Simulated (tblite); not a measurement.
C5H7F3O: geometry relaxation

The run: geometry relaxation of C5H7F3O. Method and program: GFN2-xTB geometry optimisation, gas phase (tblite 0.8.0).

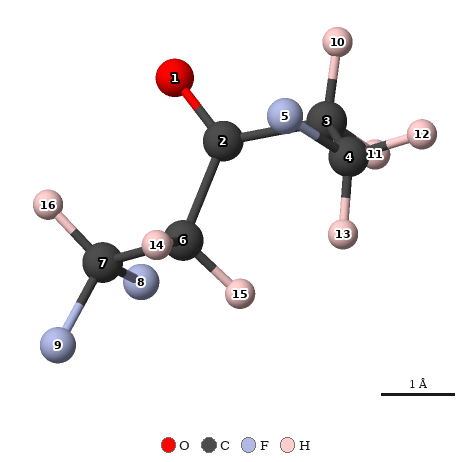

Fig. 1: The structure as given in the input (ball-and-stick view, seen at a tilt; atoms are numbered from 1 in the order of the input). Bond lengths as drawn: C–C 1.50 to 1.53 Å, C–F 1.35 to 1.36 Å, C–H 1.08 to 1.11 Å and C–O 1.24 Å.

Input
```
{"job": {"xc": "GFN2-xTB", "basis": "xTB", "kind": "relax"}, "charge": 0, "multiplicity": 1}
O     -0.697200     0.110700     1.873300
C     -0.344100    -0.118100     0.711900
C     -0.912800    -1.298500    -0.036900
C     -1.323800    -0.921600    -1.460100
F     -2.189300     0.115700    -1.406600
C      0.707900     0.715300     0.040400
C      1.601000     1.381200     1.062400
F      2.460900     0.458500     1.583500
F      2.385300     2.291700     0.433100
H     -1.812400    -1.636800     0.511500
H     -0.191000    -2.108500    -0.044300
H     -1.831500    -1.769800    -1.939800
H     -0.472700    -0.633800    -2.055900
H      0.220500     1.463700    -0.584300
H      1.322400     0.082100    -0.595400
H      1.069300     1.877000     1.895900
```

The first line tells a small driver script what to run in tblite; the rest is the geometry in Å.

Machine: 1 CPU thread, shared host.

Run as:
```bash
OMP_NUM_THREADS=1 python <driver script> task.json out
```

Output
```
step      E/eV     max force
  0    -885.12454    2.864
  1    -885.14128    3.419
  2    -885.20239    0.478
  3    -885.20697    0.255
  4    -885.21438    0.207
  5    -885.21606    0.131
  6    -885.21801    0.087
  7    -885.21927    0.127
  8    -885.22061    0.120
  9    -885.22141    0.067
 10    -885.22191    0.049
 11    -885.22221    0.051
 12    -885.22243    0.047
 13    -885.22258    0.033
 14    -885.22258    0.033
 15    -885.22265    0.030
 16    -885.22277    0.049
 17    -885.22282    0.039
 18    -885.22288    0.044
 19    -885.22305    0.035
 20    -885.22312    0.031
 21    -885.22325    0.034
 22    -885.22337    0.042
 23    -885.22350    0.035
 24    -885.22361    0.041
 25    -885.22373    0.037
 26    -885.22386    0.048
 27    -885.22397    0.045
 28    -885.22407    0.028
 29    -885.22414    0.019
 30    -885.22419    0.022
 31    -885.22425    0.027
 32    -885.22434    0.031
 33    -885.22449    0.034
 34    -885.22470    0.042
 35    -885.22491    0.041
 36    -885.22510    0.040
 37    -885.22530    0.042
 38    -885.22556    0.041
 39    -885.22590    0.058
 40    -885.22624    0.064
 41    -885.22648    0.050
 42    -885.22663    0.036
 43    -885.22676    0.034
 44    -885.22688    0.035
 45    -885.22700    0.031
 46    -885.22714    0.041
 47    -885.22730    0.043
 48    -885.22744    0.035
 49    -885.22757    0.029
 50    -885.22767    0.026
 51    -885.22781    0.028
 52    -885.22792    0.031
 53    -885.22806    0.033
 54    -885.22818    0.037
 55    -885.22833    0.043
 56    -885.22849    0.042
 57    -885.22865    0.029
 58    -885.22875    0.023
 59    -885.22881    0.021
 60    -885.22887    0.021
 61    -885.22895    0.027
 62    -885.22903    0.030
 63    -885.22911    0.024
 64    -885.22918    0.026
 65    -885.22926    0.033
 66    -885.22933    0.026
 67    -885.22939    0.014
 68    -885.22941    0.012
 69    -885.22943    0.013
 70    -885.22945    0.016
 71    -885.22948    0.017
 72    -885.22951    0.015
 73    -885.22954    0.012
 74    -885.22956    0.017
 75    -885.22959    0.019
 76    -885.22962    0.019
 77    -885.22967    0.019
 78    -885.22973    0.021
 79    -885.22979    0.028
 80    -885.22986    0.016
 81    -885.22991    0.033
 82    -885.22994    0.027
 83    -885.22997    0.016
 84    -885.22998    0.011
 85    -885.22999    0.007
 86    -885.23000    0.005
 87    -885.23000    0.004
```

Trajectory as extended XYZ (Å, eV, eV/Å), 12 frames, from step=0 to step=87
```
16
Properties=species:S:1:pos:R:3:forces:R:3 step=0 energy=-885.12454
O    -0.6972    0.1107    1.8733    0.5920  -0.3170  -2.1300
C    -0.3441   -0.1181    0.7119   -0.7720   0.0690   2.7570
C    -0.9128   -1.2985   -0.0369   -0.6290   0.1460   0.0750
C    -1.3238   -0.9216   -1.4601    0.0740  -0.9120   0.3530
F    -2.1893    0.1157   -1.4066   -0.3420   0.4450  -0.1770
C     0.7079    0.7153    0.0404   -0.1900  -0.2660  -0.2200
C     1.6010    1.3812    1.0624    0.3720   0.0760   0.0970
F     2.4609    0.4585    1.5835   -0.2220   0.2360  -0.0280
F     2.3853    2.2917    0.4331    0.0170   0.0990   0.1500
H    -1.8124   -1.6368    0.5115    0.3900   0.1040  -0.1420
H    -0.1910   -2.1085   -0.0443    0.1500  -0.0720  -0.0620
H    -1.8315   -1.7698   -1.9398   -0.0560   0.1340   0.0020
H    -0.4727   -0.6338   -2.0559    0.3490   0.2720  -0.3540
H     0.2205    1.4637   -0.5843    0.0060   0.1650   0.0210
H     1.3224    0.0821   -0.5954    0.1480  -0.0360  -0.1440
H     1.0693    1.8770    1.8959    0.1140  -0.1430  -0.1970
16
Properties=species:S:1:pos:R:3:forces:R:3 step=7 energy=-885.21927
O    -0.7042    0.1182    1.8786    0.0580  -0.0090  -0.1130
C    -0.3500   -0.1310    0.7582   -0.0380   0.0170   0.0290
C    -0.9273   -1.2960   -0.0263    0.0030   0.0020  -0.0020
C    -1.3190   -0.9347   -1.4556   -0.0060   0.0250   0.0330
F    -2.1935    0.1220   -1.4406   -0.0270   0.0530  -0.0340
C     0.7074    0.6951    0.0377    0.0090  -0.0120   0.0400
C     1.6138    1.3815    1.0482    0.0330  -0.0060   0.0600
F     2.4596    0.4719    1.5902    0.0740   0.0070  -0.0010
F     2.3941    2.3116    0.4471   -0.0040  -0.0180  -0.0260
H    -1.8074   -1.6496    0.5170    0.0380  -0.0110  -0.0210
H    -0.1865   -2.0998   -0.0506   -0.0250   0.0540  -0.0080
H    -1.8425   -1.7642   -1.9407    0.0220  -0.0260   0.0060
H    -0.4676   -0.6205   -2.0675    0.0120  -0.0390   0.0210
H     0.2172    1.4638   -0.5652   -0.0410  -0.0280   0.0260
H     1.3257    0.0749   -0.6137   -0.0470  -0.0260  -0.0090
H     1.0725    1.8659    1.8719   -0.0610   0.0160  -0.0010
16
Properties=species:S:1:pos:R:3:forces:R:3 step=15 energy=-885.22265
O    -0.7026    0.1216    1.8793   -0.0040  -0.0150   0.0010
C    -0.3504   -0.1312    0.7604   -0.0140   0.0190   0.0110
C    -0.9312   -1.2904   -0.0269    0.0000  -0.0010   0.0060
C    -1.3224   -0.9301   -1.4558    0.0080  -0.0050   0.0020
F    -2.1942    0.1296   -1.4565    0.0120  -0.0030  -0.0060
C     0.7104    0.6883    0.0425    0.0050   0.0030   0.0080
C     1.6191    1.3782    1.0507    0.0030   0.0030  -0.0010
F     2.4767    0.4810    1.5941    0.0000   0.0040   0.0000
F     2.3925    2.3110    0.4446   -0.0190   0.0050  -0.0230
H    -1.8039   -1.6559    0.5172   -0.0150   0.0060   0.0020
H    -0.1858   -2.0877   -0.0570    0.0100   0.0010  -0.0160
H    -1.8403   -1.7658   -1.9371   -0.0070   0.0070   0.0010
H    -0.4645   -0.6268   -2.0634    0.0040  -0.0040  -0.0050
H     0.2085    1.4569   -0.5516    0.0070  -0.0040   0.0050
H     1.3158    0.0668   -0.6188   -0.0020  -0.0040   0.0050
H     1.0648    1.8635    1.8669    0.0120  -0.0110   0.0090
16
Properties=species:S:1:pos:R:3:forces:R:3 step=23 energy=-885.22350
O    -0.7088    0.1152    1.8850   -0.0050   0.0030   0.0230
C    -0.3554   -0.1317    0.7656   -0.0100  -0.0060  -0.0300
C    -0.9334   -1.2886   -0.0277   -0.0020  -0.0050   0.0110
C    -1.3203   -0.9294   -1.4581    0.0080  -0.0010   0.0110
F    -2.1839    0.1367   -1.4633    0.0110   0.0010  -0.0140
C     0.7069    0.6858    0.0502   -0.0010  -0.0060   0.0000
C     1.6190    1.3785    1.0513    0.0160   0.0090  -0.0020
F     2.4895    0.4890    1.5861    0.0120  -0.0060  -0.0070
F     2.3762    2.3142    0.4296    0.0160   0.0300   0.0070
H    -1.8076   -1.6542    0.5140   -0.0020  -0.0140  -0.0050
H    -0.1848   -2.0832   -0.0615   -0.0110  -0.0060   0.0120
H    -1.8440   -1.7637   -1.9359   -0.0060   0.0130  -0.0040
H    -0.4586   -0.6364   -2.0656   -0.0050   0.0030  -0.0040
H     0.2115    1.4553   -0.5479   -0.0160  -0.0100   0.0050
H     1.3112    0.0608   -0.6087    0.0040  -0.0070  -0.0020
H     1.0747    1.8607    1.8755   -0.0080   0.0010  -0.0010
16
Properties=species:S:1:pos:R:3:forces:R:3 step=31 energy=-885.22425
O    -0.7156    0.1103    1.8914    0.0110   0.0000   0.0040
C    -0.3598   -0.1348    0.7723   -0.0080   0.0040  -0.0260
C    -0.9382   -1.2890   -0.0268    0.0050   0.0000   0.0020
C    -1.3166   -0.9283   -1.4602    0.0030   0.0030   0.0100
F    -2.1664    0.1488   -1.4744    0.0060   0.0070   0.0090
C     0.7049    0.6815    0.0574   -0.0020  -0.0050  -0.0050
C     1.6226    1.3820    1.0491   -0.0020  -0.0030   0.0080
F     2.5090    0.4999    1.5701    0.0080  -0.0060  -0.0050
F     2.3634    2.3293    0.4240   -0.0090   0.0020  -0.0020
H    -1.8148   -1.6589    0.5087    0.0040   0.0160  -0.0030
H    -0.1897   -2.0838   -0.0571   -0.0080  -0.0090   0.0020
H    -1.8511   -1.7564   -1.9371    0.0060   0.0050   0.0010
H    -0.4511   -0.6470   -2.0681    0.0030  -0.0100   0.0090
H     0.2051    1.4467   -0.5427   -0.0050  -0.0060  -0.0030
H     1.3074    0.0527   -0.5994    0.0050   0.0020  -0.0110
H     1.0835    1.8559    1.8812   -0.0170   0.0010   0.0100
16
Properties=species:S:1:pos:R:3:forces:R:3 step=39 energy=-885.22590
O    -0.7093    0.1004    1.8969    0.0010  -0.0050   0.0580
C    -0.3576   -0.1466    0.7772    0.0180   0.0120  -0.0120
C    -0.9484   -1.2931   -0.0216    0.0100   0.0030   0.0120
C    -1.2995   -0.9246   -1.4574   -0.0180   0.0110  -0.0200
F    -2.1047    0.1859   -1.4781   -0.0110   0.0330  -0.0140
C     0.7027    0.6701    0.0588    0.0000   0.0030  -0.0030
C     1.6185    1.3843    1.0441   -0.0230  -0.0070  -0.0200
F     2.5489    0.5236    1.5257   -0.0230   0.0300  -0.0150
F     2.3083    2.3705    0.4196   -0.0080  -0.0170   0.0290
H    -1.8400   -1.6381    0.5046   -0.0050  -0.0090   0.0080
H    -0.2182   -2.1039   -0.0399    0.0050  -0.0290   0.0110
H    -1.8634   -1.7290   -1.9376   -0.0160  -0.0330  -0.0120
H    -0.4196   -0.6813   -2.0596    0.0200   0.0020  -0.0050
H     0.1868    1.4241   -0.5428    0.0330   0.0150   0.0030
H     1.3078    0.0452   -0.5998    0.0010   0.0020   0.0020
H     1.0804    1.8214    1.8985    0.0130  -0.0120  -0.0220
16
Properties=species:S:1:pos:R:3:forces:R:3 step=47 energy=-885.22730
O    -0.6877    0.0799    1.9140    0.0080  -0.0150   0.0060
C    -0.3546   -0.1560    0.7858    0.0330  -0.0020  -0.0280
C    -0.9594   -1.2944   -0.0158   -0.0100   0.0080   0.0050
C    -1.2873   -0.9221   -1.4571   -0.0020   0.0050  -0.0140
F    -2.0466    0.2205   -1.4933   -0.0170   0.0140   0.0010
C     0.6986    0.6627    0.0583    0.0100   0.0140  -0.0010
C     1.6110    1.3872    1.0373   -0.0080  -0.0020   0.0010
F     2.5787    0.5495    1.4828    0.0020   0.0060   0.0090
F     2.2556    2.4087    0.4227    0.0010  -0.0040   0.0100
H    -1.8621   -1.6204    0.5027   -0.0260  -0.0020   0.0150
H    -0.2491   -2.1242   -0.0213    0.0040   0.0140   0.0010
H    -1.8780   -1.7065   -1.9393   -0.0090  -0.0230   0.0060
H    -0.3933   -0.7162   -2.0518    0.0260  -0.0080  -0.0200
H     0.1873    1.4159   -0.5477   -0.0190  -0.0080   0.0000
H     1.3048    0.0367   -0.5985   -0.0030  -0.0020   0.0120
H     1.0745    1.7877    1.9098    0.0100   0.0020  -0.0020
16
Properties=species:S:1:pos:R:3:forces:R:3 step=55 energy=-885.22833
O    -0.6500    0.0485    1.9300   -0.0160   0.0010   0.0130
C    -0.3464   -0.1637    0.7887    0.0420  -0.0070   0.0000
C    -0.9729   -1.2879   -0.0152    0.0130   0.0050   0.0120
C    -1.2823   -0.9229   -1.4619   -0.0030   0.0040  -0.0010
F    -2.0112    0.2392   -1.5142   -0.0060  -0.0020  -0.0130
C     0.6977    0.6615    0.0562    0.0160   0.0120   0.0170
C     1.6060    1.3926    1.0355    0.0050   0.0000   0.0090
F     2.5947    0.5690    1.4623   -0.0040   0.0030  -0.0110
F     2.2250    2.4369    0.4326   -0.0120  -0.0200  -0.0030
H    -1.8826   -1.5968    0.5029   -0.0080   0.0050  -0.0090
H    -0.2738   -2.1272   -0.0093   -0.0100  -0.0170   0.0000
H    -1.8908   -1.6987   -1.9363   -0.0060  -0.0030  -0.0050
H    -0.3782   -0.7493   -2.0534   -0.0050  -0.0010  -0.0090
H     0.1793    1.4069   -0.5537    0.0020  -0.0110   0.0060
H     1.3065    0.0325   -0.5958   -0.0030   0.0210   0.0030
H     1.0714    1.7683    1.9201   -0.0050   0.0100  -0.0100
16
Properties=species:S:1:pos:R:3:forces:R:3 step=63 energy=-885.22911
O    -0.6242    0.0228    1.9430   -0.0050  -0.0160  -0.0090
C    -0.3345   -0.1751    0.7949    0.0090   0.0020   0.0020
C    -0.9800   -1.2842   -0.0154    0.0010   0.0030   0.0040
C    -1.2773   -0.9237   -1.4666   -0.0100  -0.0090   0.0070
F    -1.9875    0.2491   -1.5346    0.0140   0.0110   0.0060
C     0.6996    0.6594    0.0614    0.0050   0.0060  -0.0060
C     1.6042    1.3984    1.0368    0.0020   0.0050  -0.0010
F     2.6088    0.5870    1.4483    0.0040   0.0020   0.0110
F     2.2016    2.4545    0.4340    0.0040   0.0040  -0.0120
H    -1.8996   -1.5703    0.4988   -0.0030  -0.0020  -0.0080
H    -0.3024   -2.1413   -0.0028   -0.0090  -0.0010   0.0030
H    -1.9010   -1.6926   -1.9322    0.0030  -0.0180  -0.0150
H    -0.3703   -0.7748   -2.0611   -0.0100   0.0080   0.0150
H     0.1710    1.3973   -0.5480   -0.0050   0.0120   0.0020
H     1.3132    0.0400   -0.5944   -0.0010  -0.0090  -0.0040
H     1.0709    1.7626    1.9266    0.0010   0.0020   0.0060
16
Properties=species:S:1:pos:R:3:forces:R:3 step=71 energy=-885.22948
O    -0.6064    0.0012    1.9491    0.0030  -0.0090  -0.0050
C    -0.3274   -0.1841    0.7961    0.0000   0.0030   0.0170
C    -0.9869   -1.2846   -0.0162    0.0030   0.0050   0.0100
C    -1.2752   -0.9260   -1.4689    0.0040   0.0020   0.0040
F    -1.9691    0.2565   -1.5417   -0.0010  -0.0010  -0.0020
C     0.7007    0.6587    0.0634   -0.0020  -0.0020  -0.0060
C     1.6041    1.4034    1.0365   -0.0040  -0.0020  -0.0010
F     2.6185    0.6025    1.4442   -0.0020  -0.0040  -0.0020
F     2.1888    2.4657    0.4313   -0.0010  -0.0050  -0.0050
H    -1.9132   -1.5537    0.4955    0.0010  -0.0020  -0.0010
H    -0.3253   -2.1540    0.0031   -0.0040   0.0060   0.0020
H    -1.9051   -1.6898   -1.9355    0.0030   0.0040  -0.0060
H    -0.3642   -0.7884   -2.0591    0.0040   0.0030   0.0000
H     0.1667    1.3961   -0.5422   -0.0070   0.0020  -0.0020
H     1.3147    0.0439   -0.5964    0.0050  -0.0060  -0.0040
H     1.0718    1.7616    1.9294   -0.0030   0.0060   0.0020
16
Properties=species:S:1:pos:R:3:forces:R:3 step=79 energy=-885.22979
O    -0.5871   -0.0214    1.9608    0.0140  -0.0020  -0.0240
C    -0.3217   -0.1934    0.8023   -0.0120  -0.0030   0.0150
C    -0.9929   -1.2834   -0.0146    0.0000  -0.0100   0.0030
C    -1.2686   -0.9226   -1.4693    0.0010   0.0010   0.0040
F    -1.9591    0.2619   -1.5450    0.0110   0.0020  -0.0050
C     0.6978    0.6555    0.0648   -0.0110   0.0010   0.0080
C     1.6012    1.4062    1.0326    0.0020   0.0030   0.0000
F     2.6171    0.6090    1.4431    0.0030  -0.0010  -0.0010
F     2.1826    2.4650    0.4178    0.0090   0.0000   0.0000
H    -1.9243   -1.5432    0.4926   -0.0040   0.0080  -0.0030
H    -0.3427   -2.1610    0.0104    0.0060  -0.0040  -0.0090
H    -1.8976   -1.6818   -1.9451    0.0060  -0.0050   0.0130
H    -0.3519   -0.7882   -2.0517   -0.0060   0.0110   0.0020
H     0.1547    1.3904   -0.5362    0.0030  -0.0060  -0.0090
H     1.3135    0.0451   -0.5985   -0.0140   0.0060   0.0090
H     1.0716    1.7709    1.9247   -0.0060  -0.0020  -0.0030
16
Properties=species:S:1:pos:R:3:forces:R:3 step=87 energy=-885.23000
O    -0.5685   -0.0397    1.9691    0.0000  -0.0020  -0.0020
C    -0.3169   -0.2002    0.8062   -0.0010   0.0000   0.0010
C    -0.9961   -1.2829   -0.0137    0.0000   0.0000  -0.0010
C    -1.2643   -0.9202   -1.4689    0.0000   0.0010  -0.0010
F    -1.9541    0.2645   -1.5483    0.0010   0.0000   0.0010
C     0.6941    0.6557    0.0655    0.0010   0.0000   0.0010
C     1.5987    1.4090    1.0302    0.0010   0.0020  -0.0010
F     2.6122    0.6113    1.4456   -0.0030  -0.0020   0.0010
F     2.1845    2.4625    0.4104    0.0000   0.0020  -0.0010
H    -1.9321   -1.5333    0.4899    0.0020   0.0010   0.0000
H    -0.3546   -2.1671    0.0116    0.0000   0.0000   0.0010
H    -1.8904   -1.6805   -1.9465    0.0000   0.0010   0.0010
H    -0.3455   -0.7841   -2.0473   -0.0010  -0.0020   0.0000
H     0.1469    1.3871   -0.5358    0.0010  -0.0010   0.0000
H     1.3100    0.0471   -0.5988   -0.0010   0.0000   0.0000
H     1.0686    1.7797    1.9194    0.0000   0.0000  -0.0010
```

Summary

- outcome: converged
- total energy: −885.2300 eV
- peak memory: 0.19 GiB

Cost: the GFN2-xTB geometry optimisation behind this (16 atoms in its input) took 0.35 s (wall time) on one thread of Intel Xeon 6975P-C. The machine was shared with other jobs, which can slow a run.
